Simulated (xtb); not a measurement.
**GFN0-xTB run of GaNH4O2 (SMILES [NH2][Ga]([OH])[OH])**

Aim: the electronic atomisation energy of GaNH4O2 at GFN0-xTB, from 5 runs. 

Program for the calculation: xtb 6.7.1.

6 further runs of the same task are left out: 6 set aside as unsound or not needed.

### Step 1. The molecule

The species is GaNH4O2 (8 atoms), meant as a singlet with charge 0. SMILES: `[NH2][Ga]([OH])[OH]`. Geometry: relaxed at PBE0-D4/def2-TZVP. This is one conformer, not always the lowest.

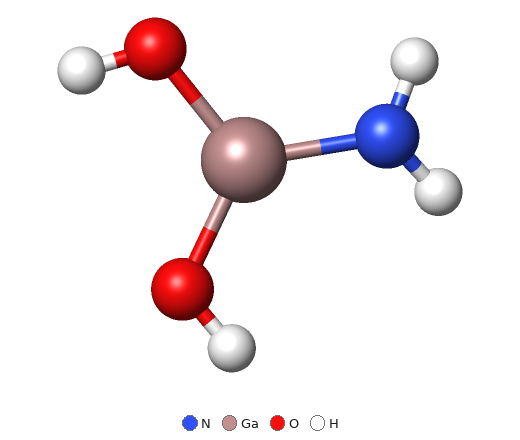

The structure, seen from a chosen angle (nitrogen blue, gallium pink, oxygen red, hydrogen white).

### Step 2. Energy and forces at GFN0-xTB

The input, geom.xyz:

```xyz
8

N     -1.49210     0.21990     0.28620
Ga     0.28050     0.07080    -0.04230
O      1.34820     1.44590     0.31620
O      1.05980    -1.34560    -0.79820
H     -1.82720     0.96890     0.86940
H     -2.08610    -0.58900     0.35080
H      2.25520     1.28810     0.04580
H      0.46180    -2.05890    -1.02780
```

The run is started by

```sh
$ xtb --gfn0 --chrg 0 --grad -P 1 -- geom.xyz | tee geom.out
```

Standard output:

```text
* xtb version 6.7.1
[...]
[WARNING] Please study the warnings concerning your input carefully
-1- prog_main_parseArguments: The use of '--gfn0' is discouraged, please use '--gfn 0' next time
########################################################################
[...]
          :  # basis functions                  30          :
[...]
          :  # electrons                        24          :
[...]
 Zeroth order Hamiltonian       ...        0 min,  0.000 sec (  9.389%)
[...]
         ::                     SUMMARY                     ::
         :::::::::::::::::::::::::::::::::::::::::::::::::::::
         :: total energy             -12.841850373635 Eh    ::
         :: gradient norm              0.020338101956 Eh/a0 ::
         :: HOMO-LUMO gap              4.296592926424 eV    ::
         ::.................................................::
         :: H0 energy                -12.756833750559 Eh    ::
         :: repulsion energy           0.090488052492 Eh    ::
         :: electrostat energy        -0.174018136342 Eh    ::
         :: -> Gsolv                   0.000000000000 Eh    ::
         ::    -> Gsasa                0.000000000000 Eh    ::
         ::    -> Gshift               0.000000000000 Eh    ::
         :: dispersion energy         -0.001486539226 Eh    ::
         :: short-range corr.         -0.000000000000 Eh    ::
         :: add. restraining           0.000000000000 Eh    ::
         :: total charge               0.000000000000 e     ::
         :::::::::::::::::::::::::::::::::::::::::::::::::::::
[...]
        12        2.0000           -0.4332007             -11.7880 (HOMO)
        13                         -0.2753038              -7.4914 (LUMO)
[...]
     #   Z          covCN         q      C6AA      α(0)
     1   7 N        2.529    -1.096    55.928    11.194
     2  31 Ga       2.341     0.893   229.917    33.205
     3   8 O        1.561    -0.541    23.694     6.580
     4   8 O        1.561    -0.576    24.475     6.688
     5   1 H        0.862     0.384     0.510     1.119
     6   1 H        0.861     0.366     0.546     1.157
     7   1 H        0.818     0.283     0.770     1.378
     8   1 H        0.813     0.286     0.765     1.373
[...]
          | TOTAL ENERGY              -12.841850373635 Eh   |
          | GRADIENT NORM               0.020338101956 Eh/α |
          | HOMO-LUMO GAP               4.296592926424 eV   |
           -------------------------------------------------
[...]
```

Standard error:

```text
normal termination of xtb
```

Wall time 0.021 s (1 thread of Intel Xeon 6975P-C (Granite Rapids), shared host).

### Step 3. The Ga atom: the energy at GFN0-xTB

The input, mol.xyz:

```xyz
1
start
Ga     0.000000     0.000000     0.000000
```

Run the same way, it converges to -0.99732 Eh (log not shown).

### Step 4. The H atom: the energy at GFN0-xTB

The input, coord:

```
$coord
      0.000000000000      0.000000000000      0.000000000000  h
$end
```

Run the same way, it converges to -0.43814 Eh (log not shown).

### Step 5. The N atom: a single-point energy at GFN0-xTB

The input, .CHRG:

```
0
```

The input, .UHF:

```
3
```

The input, coord:

```
$coord angs
     0.0000000     0.0000000     0.0000000  N
$end
```

Run the same way, it converges to -2.65700 Eh (log not shown).

### Step 6. The O atom: the energy at GFN0-xTB

The input, xcontrol:

```
$chrg 0
$spin 2
$end
```

The input, input.xyz:

```xyz
1
O
O      0.00000000     0.00000000     0.00000000
```

Run the same way, it converges to -3.06034 Eh (log not shown).

### Step 7. What came out

Level: GFN0-xTB.

```
                                quantity         value
                  molecule: total energy  -12.84185 Eh
                 molecule: dipole moment        2.35 D
                   molecule: HOMO energy     -11.79 eV
                   molecule: LUMO energy      -7.49 eV
                 molecule: HOMO–LUMO gap       4.30 eV
             molecule: dispersion energy  -3.90 kJ/mol
      molecule: largest force on an atom    0.731 eV/Å
molecule: mean polarisability (D4 model)    62.7 bohr³
                   Ga atom: total energy   -0.99732 Eh
                  Ga atom: dipole moment        0.00 D
    Ga atom: HOMO energy (partly filled)      -4.64 eV
                    Ga atom: LUMO energy      -4.64 eV
 Ga atom: mean polarisability (D4 model)    56.3 bohr³
                    H atom: total energy   -0.43814 Eh
                   H atom: dipole moment        0.00 D
     H atom: HOMO energy (partly filled)     -11.92 eV
  H atom: mean polarisability (D4 model)     5.0 bohr³
                    N atom: total energy   -2.65700 Eh
                   N atom: dipole moment        0.00 D
     N atom: HOMO energy (partly filled)     -11.54 eV
  N atom: mean polarisability (D4 model)     7.5 bohr³
                    O atom: total energy   -3.06034 Eh
                   O atom: dipole moment        0.00 D
     O atom: HOMO energy (partly filled)     -11.84 eV
  O atom: mean polarisability (D4 model)     5.2 bohr³
           electronic atomisation energy     35.764 eV
```

What this shows: The method runs without spin polarisation, so open shells lack the exchange term that lowers high spin: such energies come out too high. The largest force (molecule) is 0.73 eV/Å: the shape isn't a stationary point for this species at this level. Taking the molecule apart into free atoms costs 35.76 eV (3451 kJ/mol), before zero-point energy and without spin-orbit coupling. Tight-binding and semi-empirical models aren't fitted to free atoms, so this value can be far from the true one.
